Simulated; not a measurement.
# States layer by layer in 1T-TiSSe bilayer, like faces together

The density of states of 1T-TiSSe bilayer, like faces together, projected onto the atoms of each layer (r²SCAN-D4, 18 × 18 k-points in the plane). Symbols along the top name the layers, the dashed line is the Fermi level. The brightest or darkest 1 % of values share one colour.

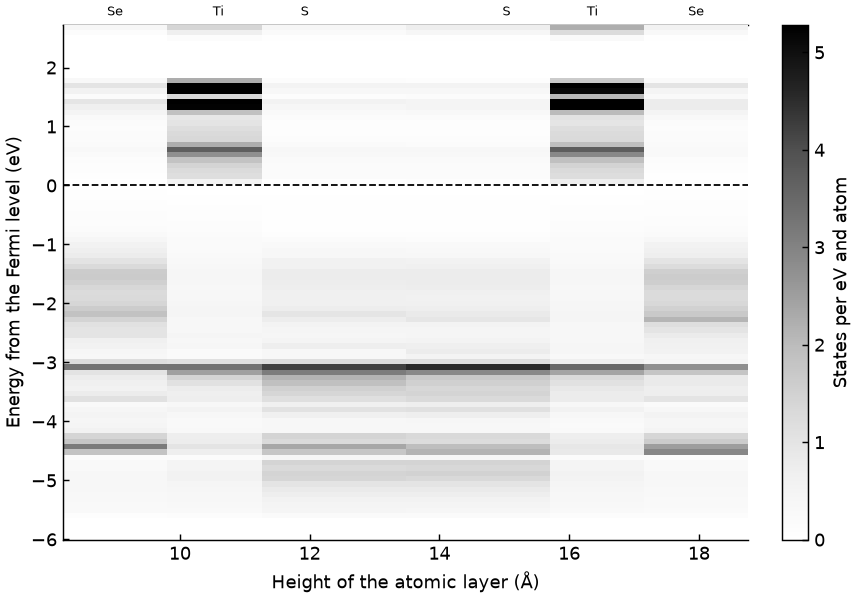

Within 1 eV of the Fermi level the Ti layers at 10.6 and 16.4 Å have the most states, 0.91 per eV and atom, and the S layers at 11.9 and 15.0 Å the fewest, 0.13. Only some of the empty bands were computed, so the map stops below the last of them and may lack states near its top. Whether such a sheet can be made isn't tested here.

Run time: 56 s on 4 threads of Arm Neoverse V1, shared host (SCF, bands and DOS, r2SCAN-D4, TiSeS, 6 atoms, k-mesh 18×18×1, cutoff 500 eV).
